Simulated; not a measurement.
**C$_{3}$H$_{9}$NOSi: density, localisation and related maps**

The calculation's input:

```
crystal:
  periodic: [false, false, false]
  atoms:
    - {symbol: C, position_ang: [2.035164, -1.610541, -0.561187]}
    - {symbol: C, position_ang: [-0.112316, 0.641380, -0.512781]}
    - {symbol: C, position_ang: [-1.573579, 0.928377, -0.386049]}
    - {symbol: "N", position_ang: [-0.335430, -1.601288, 1.252300]}
    - {symbol: O, position_ang: [-2.199051, 0.843261, 0.648491]}
    - {symbol: Si, position_ang: [0.208893, -1.237751, -0.350642]}
    - {symbol: H, position_ang: [2.379218, -1.345911, -1.574383]}
    - {symbol: H, position_ang: [2.233811, -2.685087, -0.412835]}
    - {symbol: H, position_ang: [2.634256, -1.051106, 0.174471]}
    - {symbol: H, position_ang: [-0.536770, -1.921950, -1.459544]}
    - {symbol: H, position_ang: [-1.119821, -1.043768, 1.589019]}
    - {symbol: H, position_ang: [-0.401824, -2.559783, 1.581113]}
    - {symbol: H, position_ang: [0.297110, 1.021555, -1.460966]}
    - {symbol: H, position_ang: [0.427386, 1.089613, 0.338227]}
    - {symbol: H, position_ang: [-2.101139, 1.192551, -1.340515]}
basis:
  gaussian: {orbitals: def2-SVPD}
hamiltonian: {xc: {name: PBE0}}
output: {forces: true, orbitals: {seedname: orbitals}}
```

Launched as:

```sh
dft run input.yaml --threads 2 --pin off --max-ram 5220MiB --events-out events.jsonl --progress --plain --runs-dir runs
```

Geometry: B3LYP-D3(BJ)/def2-SVP.

Method: isolated molecule in a Gaussian basis; Kohn-Sham density functional theory, functional PBE0.

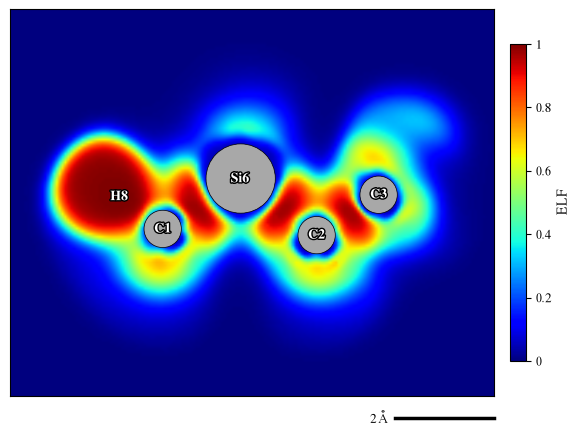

Figure 1. Electron localisation function on the plane of atoms C3, C2 and Si6. Grey discs cover the atomic cores.

Q: Describe what can be read from this map.

A:
- Atoms in the plane: C, Si and H.
- C–C (1.49 Å): the ELF peaks at about 0.95 between the atoms: a shared electron pair.
- C–Si (1.88 Å): the ELF peaks at about 1 between the atoms; a shared electron pair.
- C–H (1.10 Å): the ELF climbs to about 1 towards the hydrogen, as it does in any bond to H (a covalent bond by its length).

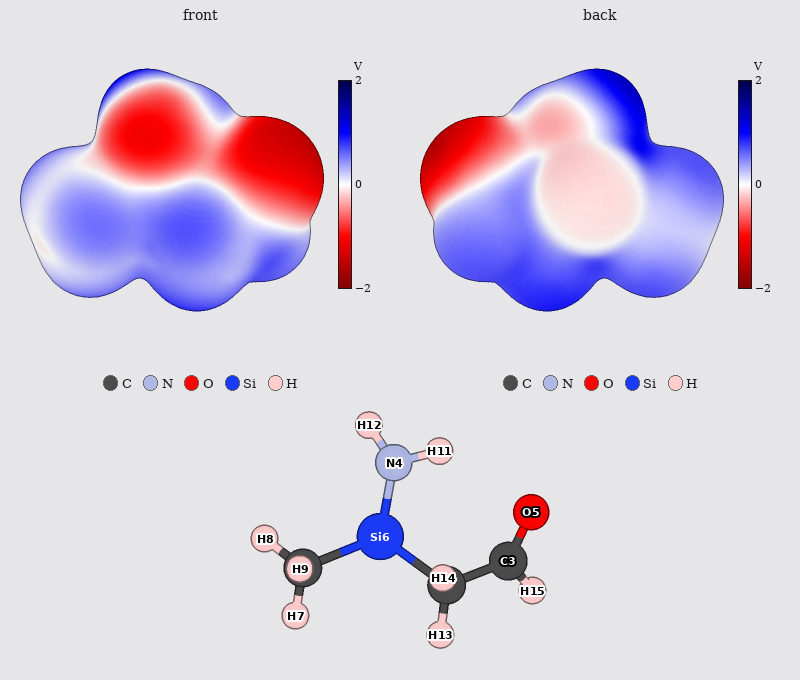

Figure 2. The molecular electrostatic potential painted on the density surface at 0.001 e/bohr³, seen from the front and from behind; the colour scale runs from red (negative) to blue (positive). The bare structure is drawn below in the same view.

Q: Which sites attract a positive test charge, and which a negative one?

A: A positive charge is drawn to the negative regions and a negative charge to the positive ones. The most negative region (about −1.5 V) lies over O5, the most positive (about +1.2 V) over H12. O5 is a likely acceptor of a hydrogen bond.

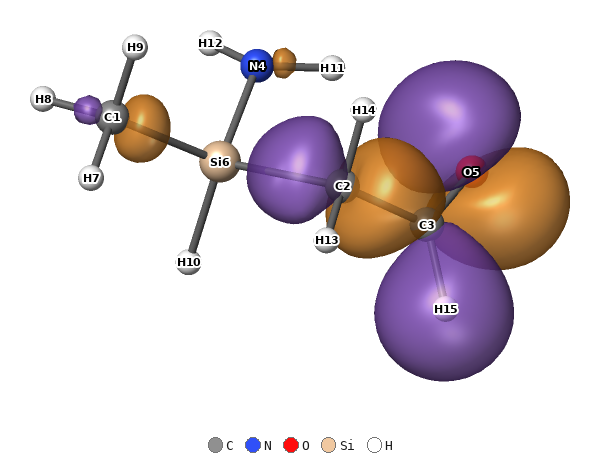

Figure 3. The HOMO−1 at ±0.1 Å⁻³ᐟ² (orange and purple are the two phases), seen at an oblique angle.

Q: Describe this orbital and give its energy.

A: By Hirshfeld shares it lies mainly on O5 (about 60 %), C3 (about 15 %), C2 (about 10 %) and H15 (about 10 %). Its energy is −7.48 eV.

Time and hardware: the run behind this (15 atoms in its input) took 18 s of wall time on 2 threads of AMD EPYC (Zen 3). The host was shared with other jobs. The program was a development build.
